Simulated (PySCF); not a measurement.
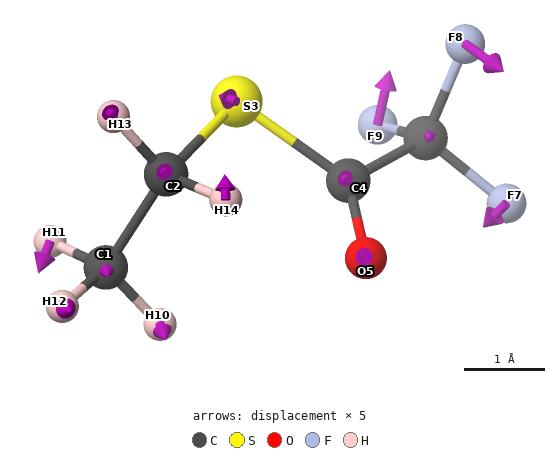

This is a relaxation of C$_{4}$H$_{5}$F$_{3}$OS. The starting structure is drawn; purple arrows show the displacements, 5 times their true length. The two geometries are superimposed by the best rigid fit.

The picture is a ball-and-stick view, seen at a tilt.

The start comes from GFN2-xTB.

Level of theory: PBE0-D3(BJ)/def2-SVP geometry optimisation, gas phase in PySCF 2.14.0, density-fitted response routines. 

**What did the optimiser do to the structure, and how much energy did it gain?**

The atom that moves furthest after the best rigid fit is an F atom (0.16 Å). Largest moves by element: F 0.16 Å, H 0.09 Å, S 0.07 Å, O 0.05 Å, C 0.05 Å. Among the contacts that change: C–S 1.736 → 1.760 Å, C–S 1.830 → 1.817 Å, C–H 1.087 → 1.100 Å, C–F 1.330 → 1.319 Å. Among the angles between lasting bonds that change: H–C–H 110.2° → 108.2°, C–C–S 111.5° → 113.6°. Over 6 geometry steps the energy falls by 0.055 eV. Largest force component: 1.2 eV/Å at the start, 0.02 eV/Å at the end. The run took roughly 60 core-seconds on a shared host.
